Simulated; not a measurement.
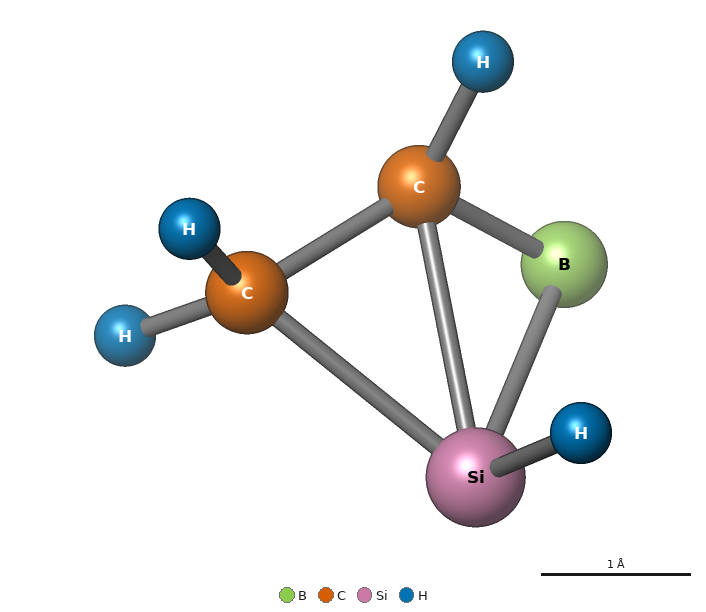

Depth is shown by fading: the farther an atom, the more it takes the colour of the background. State: charge −1, singlet. Computed geometry: PBE-D4/def2-SVPD optimisation. No frequency run is at hand to confirm it as a minimum. Masses are those of the most abundant isotopes; constants are for the rigid equilibrium geometry.

**Classify the rotor and give the rotational constants (MHz).**

An asymmetric top (C1): A = 9043, B = 8211, C = 4923 MHz. Ray's parameter κ is 0.60, nearer the oblate limit.

Time and hardware: the calculation behind this (8 atoms in its input) took 10 s (wall time) on 2 threads of Intel Xeon 6975P-C. The host was shared, and the program was a development build.
